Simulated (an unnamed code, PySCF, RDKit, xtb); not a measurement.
# C3H9AlOSi: ranking a sample of isomers, part 3 of 3

A sample of isomers of C3H9AlOSi is drawn. Aim: find which of them has the lowest free energy at 298.15 K, then its properties. The sample is small against all isomers, and the most stable one of this formula need not be in it.

xtb, the unnamed code and PySCF; isolated molecules.

## Step 15: Electronic excitations (TD-PBE0/def2-SVPD)

An in-house driver calls PySCF's response routines at TD-PBE0/def2-SVPD; it has no typed input.

Log:

```text
coarse grid: 13176 points
cycle   1  E = -725.9285990062  dE =  3.712e-01  |g| = 7.269e-01  |ddm| = 5.054e+00
cycle   2  E = -725.7617503049  dE =  1.668e-01  |g| = 1.157e+00  |ddm| = 2.247e+00
cycle   3  E = -726.0348230319  dE = -2.731e-01  |g| = 1.915e-01  |ddm| = 1.431e+00
cycle   4  E = -726.0426523346  dE = -7.829e-03  |g| = 5.922e-02  |ddm| = 2.827e-01
cycle   5  E = -726.0434938696  dE = -8.415e-04  |g| = 1.888e-02  |ddm| = 9.310e-02
cycle   6  E = -726.0435860591  dE = -9.219e-05  |g| = 4.021e-03  |ddm| = 3.085e-02
cycle   7  E = -726.0435904731  dE = -4.414e-06  |g| = 5.665e-04  |ddm| = 7.935e-03
final grid: 117000 points
cycle   8  E = -726.1457657257  dE = -1.736e-05  |g| = 8.652e-03  |ddm| = 9.364e-02
cycle   9  E = -726.1457411729  dE =  2.455e-05  |g| = 1.385e-02  |ddm| = 2.401e-02
cycle  10  E = -726.1457817733  dE = -4.060e-05  |g| = 1.787e-03  |ddm| = 1.573e-02
cycle  11  E = -726.1457825663  dE = -7.930e-07  |g| = 1.591e-04  |ddm| = 2.350e-03
cycle  12  E = -726.1457825705  dE = -4.147e-09  |g| = 1.064e-04  |ddm| = 3.878e-04
cycle  13  E = -726.1457825733  dE = -2.839e-09  |g| = 1.963e-05  |ddm| = 1.689e-04
cycle  14  E = -726.1457825734  dE = -1.121e-10  |g| = 4.011e-06  |ddm| = 4.126e-05
converged SCF energy = -726.1457825734

Static polarisability (au): isotropic 94.437, principal 81.587 93.082 108.644

Singlet excitations
state   eV       nm        f      main configurations
  1   5.1823    239.2   0.00344   H->L 0.99
  2   5.7564    215.4   0.14864   H->L+1 0.91
  3   5.9908    207.0   0.00237   H->L+2 0.54, H->L+3 0.39
  4   6.2976    196.9   0.00813   H->L+3 0.55, H->L+2 0.39
  5   6.3280    195.9   0.00374   H-1->L 0.68, H->L+4 0.24
  6   6.4978    190.8   0.00256   H->L+4 0.55, H-1->L 0.27, H->L+5 0.10
  7   6.7557    183.5   0.00477   H-2->L+1 0.46, H->L+5 0.23, H-1->L+1 0.23
  8   6.8175    181.9   0.01924   H->L+5 0.53, H-2->L+1 0.26, H->L+4 0.11

Triplet excitations (Tamm-Dancoff, eV): 3.9599 5.0866 5.8349
```

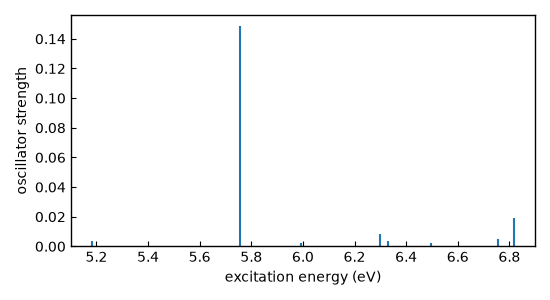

Vertical excitations as sticks.

The roots found:

```
excited state  energy (eV)  strength
            1        5.182    0.0034
            2        5.756    0.1486
            3        5.991    0.0024
            4        6.298    0.0081
            5        6.328    0.0037
            6        6.498    0.0026
            7        6.756    0.0048
            8        6.817    0.0192
```

## Step 16: NMR shieldings (GIAO PBE0/pcSseg-1)

An in-house driver calls PySCF's response routines at GIAO PBE0/pcSseg-1; it has no typed input.

Log:

```text
coarse grid: 13176 points
cycle   1  E = -726.2371158803  dE =  4.136e-01  |g| = 7.626e-01  |ddm| = 3.411e+00
cycle   2  E = -726.0735011879  dE =  1.636e-01  |g| = 1.187e+00  |ddm| = 1.527e+00
cycle   3  E = -726.3480549145  dE = -2.746e-01  |g| = 1.966e-01  |ddm| = 1.089e+00
cycle   4  E = -726.3560285582  dE = -7.974e-03  |g| = 5.716e-02  |ddm| = 1.968e-01
cycle   5  E = -726.3567781488  dE = -7.496e-04  |g| = 1.930e-02  |ddm| = 5.679e-02
cycle   6  E = -726.3568673410  dE = -8.919e-05  |g| = 4.299e-03  |ddm| = 1.855e-02
cycle   7  E = -726.3568722529  dE = -4.912e-06  |g| = 5.848e-04  |ddm| = 4.509e-03
final grid: 117000 points
cycle   8  E = -726.4007319904  dE = -1.443e-05  |g| = 9.581e-03  |ddm| = 2.031e-02
cycle   9  E = -726.4007029510  dE =  2.904e-05  |g| = 1.544e-02  |ddm| = 1.703e-02
cycle  10  E = -726.4007500279  dE = -4.708e-05  |g| = 1.884e-03  |ddm| = 1.161e-02
cycle  11  E = -726.4007508707  dE = -8.428e-07  |g| = 2.199e-04  |ddm| = 1.764e-03
cycle  12  E = -726.4007508791  dE = -8.405e-09  |g| = 1.055e-04  |ddm| = 2.512e-04
cycle  13  E = -726.4007508818  dE = -2.685e-09  |g| = 2.683e-05  |ddm| = 1.042e-04
cycle  14  E = -726.4007508819  dE = -1.678e-10  |g| = 4.651e-06  |ddm| = 2.640e-05
converged SCF energy = -726.4007508819

GIAO shielding tensors (ppm)
atom      isotropic    diamagn.    paramagn.     s11        s22        s33       span
  0 C      195.289     252.601     -57.312    190.995    193.974    200.899      9.904
  1 C      107.563     265.117    -157.554     18.458    140.277    163.954    145.496
  2 C        8.412     244.222    -235.811   -111.591     32.700    104.127    215.718
  3 Al     406.154     797.077    -390.923    340.081    359.506    518.875    178.794
  4 O      136.187     397.627    -261.440     47.436     73.469    287.655    240.219
  5 Si     414.036     882.431    -468.395    399.874    401.652    440.583     40.709
  6 H       31.833      29.953       1.879     27.544     28.943     39.011     11.466
  7 H       31.603      30.369       1.234     26.709     30.524     37.576     10.867
  8 H       31.639      27.196       4.443     27.260     28.174     39.482     12.223
  9 H       26.746      29.544      -2.799     23.656     24.069     32.511      8.855
 10 H       27.295      29.937      -2.642     24.705     27.584     29.595      4.890
 11 H       28.003      35.926      -7.923     25.323     28.933     29.754      4.432
 12 H       26.806      30.491      -3.685     23.474     25.251     31.694      8.219
 13 H       26.584      30.089      -3.505     23.097     24.160     32.494      9.397
 14 H       23.805      26.859      -3.055     20.451     23.866     27.096      6.645
```

Isotropic shieldings (absolute, not shifts):

```
atoms  shielding (ppm)
   C1            195.3
   C2            107.6
   C3              8.4
  Al4            406.2
   O5            136.2
  Si6            414.0
   H7            31.83
   H8            31.60
   H9            31.64
  H10            26.75
  H11            27.29
  H12            28.00
  H13            26.81
  H14            26.58
  H15            23.80
```

## Step 17: The cation at the same geometry (PBE0/def2-SVPD)

input.yaml reads:

```yaml
crystal:
  periodic: [false, false, false]
  atoms:
    - {symbol: C, position_ang: [2.601774, -1.468917, 1.248879]}
    - {symbol: C, position_ang: [-1.213755, -0.279706, 1.900384]}
    - {symbol: C, position_ang: [-1.200716, -1.596355, 1.574567]}
    - {symbol: Al, position_ang: [1.115966, -1.621656, -0.003796]}
    - {symbol: O, position_ang: [-0.410566, -2.177376, 0.699752]}
    - {symbol: Si, position_ang: [-0.136904, 0.966467, 1.088743]}
    - {symbol: H, position_ang: [3.369848, -0.758235, 0.902382]}
    - {symbol: H, position_ang: [2.263392, -1.145161, 2.246729]}
    - {symbol: H, position_ang: [3.099243, -2.445626, 1.375913]}
    - {symbol: H, position_ang: [1.209340, -1.812766, -1.571687]}
    - {symbol: H, position_ang: [-1.949822, 0.038868, 2.644187]}
    - {symbol: H, position_ang: [0.571300, 0.269844, -0.083649]}
    - {symbol: H, position_ang: [0.984838, 1.521884, 1.902498]}
    - {symbol: H, position_ang: [-0.862347, 2.097023, 0.436629]}
    - {symbol: H, position_ang: [-1.914176, -2.285831, 2.051468]}
basis:
  gaussian: {orbitals: def2-SVPD}
total_charge: 1
magnetization: {spin_polarized: true, initial_magnetization: 1}
hamiltonian: {xc: pbe0}
```

On the command line:

```console
dft run input.yaml --threads 2 --pin off --max-ram 5220MiB --events-out events.jsonl --progress --plain --runs-dir runs
```

Log, cut to the lines that bear on the results:

```text
Warning: RAYON_NUM_THREADS=2 ignored (pool sized by the plan → 2); use --threads N
[... 2 set-up lines as earlier in the session ...]
[...]
1758 factors; their error is unknown
[...]
mean field -19750.72796777 eV, -725.8258652913 hartree, gradient 3.7e-5 eV, S^2 0.762996; 2 other end points of the search recorded, 0 dependent functions left out
reference -19750.72801429 eV, -725.8258670010 hartree; 31, 30 occupied and 172, 173 virtual orbitals, 1758 factors
Total energy: -19750.72801429 eV, -725.8258670010 hartree
```

It took 12 s on 2 threads of Intel Xeon 6975P-C (Granite Rapids), shared host; peak memory 0.84 GiB.

Difference from the parent: 8.70 eV.

## Step 18: The anion at the same geometry (PBE0/def2-SVPD)

input.yaml, as its differences from that of step 17:

```diff
@@ -19,5 +19,11 @@
 basis:
-  gaussian: {orbitals: def2-SVPD}
-total_charge: 1
-magnetization: {spin_polarized: true, initial_magnetization: 1}
-hamiltonian: {xc: pbe0}
+  gaussian:
+    orbitals: def2-SVPD
+total_charge: -1
+magnetization:
+  spin_polarized: true
+  initial_magnetization: 1
+hamiltonian:
+  xc: {name: PBE0}
+scf:
+  lower_state_search: off
```

On the command line:

```console
dft run input.yaml --threads 2 --pin off --max-ram 5220MiB --events-out events.jsonl --progress --plain --runs-dir runs
```

Log, cut to the lines that bear on the results:

```text
Warning: RAYON_NUM_THREADS=2 ignored (pool sized by the plan → 2); use --threads N
[... 2 set-up lines as earlier in the session ...]
[...]
1758 factors; their error is unknown
[...]
mean field -19758.58715950 eV, -726.1146852602 hartree, gradient 8.2e-6 eV, S^2 0.753733; 0 other end points of the search recorded, 0 dependent functions left out
reference -19758.58721996 eV, -726.1146874819 hartree; 32, 31 occupied and 171, 172 virtual orbitals, 1758 factors
Total energy: -19758.58721996 eV, -726.1146874819 hartree
Checks for a lower state left out: stability, starts, cluster_reference, orbital_swaps, neighbouring_geometries, increment
```

Run time: 7.2 s. Hardware: 2 threads of Intel Xeon 6975P-C (Granite Rapids), shared host; peak memory 0.76 GiB.

Parent less the species with the added electron: -0.84 eV. The extra electron isn't bound at this geometry, so the number measures the basis, not the molecule.

## Step 19: The triplet at the same geometry (PBE0/def2-SVPD)

input.yaml, as its differences from that of step 18:

```diff
@@ -19,11 +19,4 @@
 basis:
-  gaussian:
-    orbitals: def2-SVPD
-total_charge: -1
-magnetization:
-  spin_polarized: true
-  initial_magnetization: 1
-hamiltonian:
-  xc: {name: PBE0}
-scf:
-  lower_state_search: off
+  gaussian: {orbitals: def2-SVPD}
+magnetization: {spin_polarized: true, initial_magnetization: 2}
+hamiltonian: {xc: pbe0}
```

On the command line:

```console
dft run input.yaml --threads 2 --pin off --max-ram 5220MiB --events-out events.jsonl --progress --plain --runs-dir runs
```

Log, cut to the lines that bear on the results:

```text
Warning: RAYON_NUM_THREADS=2 ignored (pool sized by the plan → 2); use --threads N
[... 2 set-up lines as earlier in the session ...]
[...]
1758 factors; their error is unknown
[...]
mean field -19755.50356189 eV, -726.0013651382 hartree, gradient 4.0e-5 eV, S^2 2.007655; 2 other end points of the search recorded, 0 dependent functions left out
reference -19755.50361124 eV, -726.0013669516 hartree; 32, 30 occupied and 171, 173 virtual orbitals, 1758 factors
Total energy: -19755.50361124 eV, -726.0013669516 hartree
```

Wall time 9.9 s (2 threads of Intel Xeon 6975P-C (Granite Rapids), shared host); peak memory 0.84 GiB.

It lies 3.93 eV above the singlet.

## Step 20: Outcome

The summary covers parts 1 to 3.

| quantity | value |
| --- | --- |
| lowest structure found | [CH3][AlH]1[H][SiH2][CH][CH][O]1 ‡, singlet |
| next finalist | [CH2][CH][O][AlH][CH2][SiH3] ‡, singlet, 3.6 kcal/mol higher in G |
| share at equilibrium, among the finalists | 99.7 % |
| funnel | 16 starts, 13 minima at GFN2-xTB, 9 screening runs, 2 rescued, 4 relaxed, 4 ranked |
| dipole moment (PBE0/def2-SVPD) | 1.41 D |
| HOMO energy (PBE0/def2-SVPD) | -6.85 eV |
| LUMO energy (PBE0/def2-SVPD) | -0.48 eV |
| HOMO–LUMO gap (PBE0/def2-SVPD) | 6.37 eV |
| lowest excitation (TD-PBE0/def2-SVPD) | 5.18 eV (f = 0.003) |
| strongest of the states computed, same level | 5.76 eV (f = 0.149) |
| lowest triplet excitation, same level, Tamm-Dancoff | 3.96 eV |
| vertical ionisation energy | 8.70 eV |
| vertical electron affinity | -0.84 eV (unbound: the value depends on the basis) |
| vertical triplet less singlet | +3.93 eV |

`[CH3][AlH]1[H][SiH2][CH][CH][O]1` ‡ comes out lowest. The margin of 3.6 kcal/mol over the next finalist is beyond the usual error of the last level; it says nothing of structures that weren't ranked. PBE0-D3(BJ)/def2-SVP, HF/def2-SVP and MP2/def2-SVP already put its bonding pattern lowest among the structures in one piece. 3 minima inside the window were never screened. The search is not exhaustive (a finite list of starts, one conformer a finalist), so a lower isomer can't be ruled out. Only 4 drawn patterns were tried, so whole families of isomers are missing, and the result ranks this sample alone.

‡ marks the bonded skeleton alone, with all bonds drawn single: no Lewis structure was assigned that passes a check against the bond lengths.
